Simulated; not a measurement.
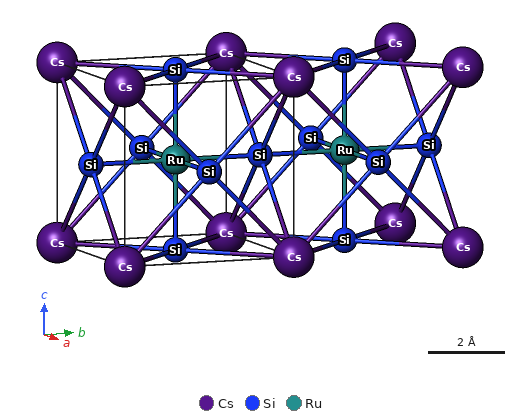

Figure 1. The structure as given in the input (ball-and-stick view of the cell of the calculation, repeated 1 × 2 × 1, seen slightly off an axis). An atom can appear more than once, as a periodic image.

Run report: CsRuSi₃, single-point calculation

CsRuSi₃ (5 atoms in the cell), computed with DFT, PBE, plane waves, PAW, no spin polarisation.

The structure was made by swapping elements on the sites of another compound; it need not be a known phase.

The input:
```yaml
crystal:
  lattice:
    - [4.8097739987, 0.0, 0.0]
    - [0.0, 4.8097739987, 0.0]
    - [0.0, 0.0, 4.8097739987]
  atoms:
    - { symbol: Cs, position: [0.0, 0.0, 0.0] }
    - { symbol: Si, position: [0.0, 0.5, 0.5] }
    - { symbol: Si, position: [0.5, 0.0, 0.5] }
    - { symbol: Si, position: [0.5, 0.5, 0.0] }
    - { symbol: Ru, position: [0.5, 0.5, 0.5] }
basis:
  ecutwfc: 420
kpoints:
  mp_grid: { grid: [6, 6, 6] }
hamiltonian:
  xc: pbe
scf:
  occupations: { method: gaussian, width: 0.1 }
  n_extra_bands: 2
output:
  forces: true
  eigenvalues: true
  stress: true
```

Command:
```bash
dft run input.yaml --threads 1 --pin off --max-ram 2560MiB --backend cpu --events-out ev --progress --plain --runs-dir out
```

What the program printed:
```
scf.n_extra_bands = 2 over 19 filled bands (N_el = 37.0): the run solves 21 bands
Engine: dft, aarch64-unknown-linux-gnu
Pseudopotentials: kind: paw
Pseudopotential: Cs, paw, valence charge 9, recommended cutoff 420 eV (normal), Cs.paw
Pseudopotential: Si, paw, valence charge 4, recommended cutoff 420 eV (normal), Si.paw
Pseudopotential: Ru, paw, valence charge 16, recommended cutoff 420 eV (normal), Ru.paw
Functional definition: PBE
  parameter kappa = 0.804
  parameter beta = 0.06672455060314922
  exchange = pbe_x(kappa = kappa, mu = beta*pi^2/3)
  correlation = pbe_c(beta = beta)
Crystal: 5 atoms, lattice volume = 111.269 Å³
Basis set: ecut = 420 eV, 2109 PW (Γ), exchange–correlation on 72×72×72 points (8 copies of the dense FFT grid, shifted against one another)
Bands: 21, of which v1, the nominal top of the filled ones, is band 19 counted from 1 (18 counted from 0)
Symmetry: 48 space group operations
Space group: Pm-3m (ITA 221), of the structure as read, at distance tolerance 4.8e-5 Å
k-points: 20 of 216
Non-local potential: Cs, projectors of the file, l = 0: 3, l = 1: 2, l = 2: 2, l = 3: 2
Non-local potential: Si, projectors of the file, l = 0: 2, l = 1: 2, l = 2: 2
Non-local potential: Ru, projectors of the file, l = 0: 3, l = 1: 2, l = 2: 2, l = 3: 1
PAW form: soft (Blöchl's): semilocal exchange-correlation on the pseudo side does not see the compensation charge
PAW one-centre angular grid: Cs, 194 points (default); XC on 64 Gauss nodes
PAW one-centre angular grid: Si, 110 points (default); XC on 64 Gauss nodes
PAW one-centre angular grid: Ru, 590 points (default); XC on 64 Gauss nodes
Initial density: superposition of atomic densities (neutral atoms: chi_scale 0, normalization atom), corrected by the library's trained network
Initial wavefunctions: pseudopotential atomic-orbital guess
Functional: x = pbe(κ = 0.804, μ = 0.2195149727645171), c = pbe(β = 0.06672455060314922)
SCF iter   1: F=—  HF=-13454.757213 eV  |F-HF|=—  |Δ(HF+E_count)|=         —  Δρ=4.09e-3  dr2=1.96e-2  ethr=1.77e-3  ⟨swp⟩=5.8  Hψ=1908  notcnv=0
preconditioner: auto → Kerker (q_TF=auto, 2.271 Å⁻¹)  [metal: Δε(μ)=0.081 eV  Ē_g=6.013 eV  σ=0.100 eV  W_gap=0.42  n_scr=26 (ndim 8)  ℏωp=18.3 eV  f_vac=0.000  D(μ)=4.51/eV (n_scr^D=32)]
SCF iter   2: F=—  HF=-13454.758362 eV  |F-HF|=—  |Δ(HF+E_count)|=   1.15e-3  Δρ=2.42e-3  dr2=6.74e-3  ethr=5.29e-5  ⟨swp⟩=2.3  Hψ=736  notcnv=0
SCF iter   3: F=—  HF=-13454.758315 eV  |F-HF|=—  |Δ(HF+E_count)|=   4.75e-5  Δρ=6.83e-4  dr2=7.19e-4  ethr=1.82e-5  ⟨swp⟩=2.8  Hψ=713  notcnv=0
SCF iter   4: F=—  HF=-13454.758281 eV  |F-HF|=—  |Δ(HF+E_count)|=   3.35e-5  Δρ=2.09e-4  dr2=8.18e-5  ethr=1.94e-6  ⟨swp⟩=2.3  Hψ=677  notcnv=0
SCF iter   5: F=—  HF=-13454.758274 eV  |F-HF|=—  |Δ(HF+E_count)|=   6.96e-6  Δρ=5.17e-5  dr2=6.37e-6  ethr=2.21e-7  ⟨swp⟩=2.1  Hψ=619  notcnv=0
SCF iter   6: F=—  HF=-13454.758274 eV  |F-HF|=—  |Δ(HF+E_count)|=   4.73e-8  Δρ=1.56e-5  dr2=4.24e-7  ethr=1.72e-8  ⟨swp⟩=2.1  Hψ=719  notcnv=0
SCF iter   7: F=-13454.758274 eV  HF=-13454.758274 eV  |F-HF|=3.80e-9  |Δ(HF+E_count)|=   1.31e-8  Δρ=2.80e-6  dr2=1.11e-8  ethr=2.70e-10  ⟨swp⟩=5.0  Hψ=1776  notcnv=0
SCF 1 converged in 7 iterations: F = -13454.758274 eV  dr2 = 1.11e-8
  greatest PAW one-centre occupation: 0.998 electrons in one spin orbital (limit 2), on the Ru atom at site 4 (counted from 0), in its partial waves of l = 0
SCF converged after 7 iterations
Free energy (F): -13454.758274 eV
Harris-Foulkes:  -13454.758274 eV  (|F-HF|=3.80e-9)
Internal energy: -13454.735226 eV  (E = F + TS)
E sigma→0 (E₀):  -13454.746750 eV
Entropy (-TS):   -0.023049 eV (-4.610 meV/atom)
Fermi energy:    9.803090 eV
--- Per-component energies (eV) ---
  E_band       = -237.191522
  E_kinetic    = 774.807641
  E_local      = -2847.813921  (includes V_loc(G=0)·N_el)
  E_nonlocal   = 451.286190
  E_hartree    = 1068.954658
  E_xc         = -529.664755
  E_vxc        = -504.899412  (∫ρ·V_xc dr)
  E_paw        = -10064.208990  (= ΣΔE_a)
  E_vpaw       = -248.477258  (= ΣTr[D̂ρ^β])
  E_aug_tail   = -0.000132  (compensation charges beyond the density's cutoff)
  E_ewald      = -2308.095917
  E_smearing   = -0.023049  (= −TS)
  E_closure    = 0.000000  (closes the sum)
  Σ components = -13454.758274   (vs F -13454.758274, Δ=0.00e0)
--- Forces (eV/Å), atoms counted from 1 ---
  atom   1  Cs    -0.00000000     0.00000000     0.00000000
  atom   2  Si    -0.00000000     0.00000000     0.00000000
  atom   3  Si    -0.00000000     0.00000000    -0.00000000
  atom   4  Si    -0.00000000    -0.00000000     0.00000000
  atom   5  Ru     0.00000000     0.00000000     0.00000000
  max |Σ_I F_I| component: 3.00e-29 eV/Å
--- Stress (GPa, compression-positive) ---
       -0.206937       0.000000       0.000000
        0.000000      -0.206937       0.000000
        0.000000       0.000000      -0.206937
  P = ⅓ Tr σ = -0.2069 GPa (-2.069 kbar)
--- Band table (eV; the first three rows and the last of 20) ---
  k-point 0: bands = ["-63.4760", "-33.5306", "-33.5306", "-33.5306", "-12.1855", "-0.4705", "0.6791", "0.6791", "0.6791", "2.0804", "2.0804", "6.7825", "6.7825", "6.7825", "7.1966", "7.1966", "7.1966", "9.0514", "9.0514", "10.1937", "10.1937"]
  k-point 1: bands = ["-63.4759", "-33.5312", "-33.5306", "-33.5306", "-12.1791", "-0.6434", "0.7023", "0.7023", "0.8135", "2.1177", "2.3142", "6.4255", "6.6209", "6.6209", "6.7964", "7.1771", "7.1771", "8.8767", "9.4405", "9.8626", "10.2868"]
  k-point 2: bands = ["-63.4759", "-33.5323", "-33.5306", "-33.5306", "-12.1663", "-0.9504", "0.7500", "0.7500", "1.2772", "2.1959", "2.5287", "5.4352", "6.3978", "6.3978", "6.8246", "7.0209", "7.0209", "8.4215", "9.5635", "9.6200", "10.6911"]
  k-point 19: bands = ["-63.4755", "-33.5328", "-33.5328", "-33.5328", "-12.1184", "0.2572", "0.2572", "0.2572", "2.0909", "2.0909", "2.0909", "4.1210", "5.3215", "5.3215", "5.9272", "5.9272", "5.9272", "10.5775", "10.5775", "10.5775", "12.7777"]
```

Key numbers:

| quantity | value |
| --- | --- |
| outcome | converged |
| space group (tolerance 0.01 Å) | Pm-3m (221) |
| electrons treated | 37 |
| free energy | −13454.7583 eV |
| Fermi energy | 9.803 eV |
| gap on the k-point mesh | none (metallic) |
| pressure | −0.21 GPa |
| largest force (length of the vector) | under 0.001 eV/Å |
| hardware | 1 thread of Arm Neoverse V1, 24 GiB of memory available, shared host |
| wall time | 4.1 s |
| peak memory | 0.37 GiB |

Settings chosen away from the usual ones: scf.n_extra_bands set to 2; kpoints.mp_grid.grid set to [6, 6, 6] (from [8, 8, 8]). These settings are looser than, or depart from, a standard set-up, so the numbers are not reference values for this system.
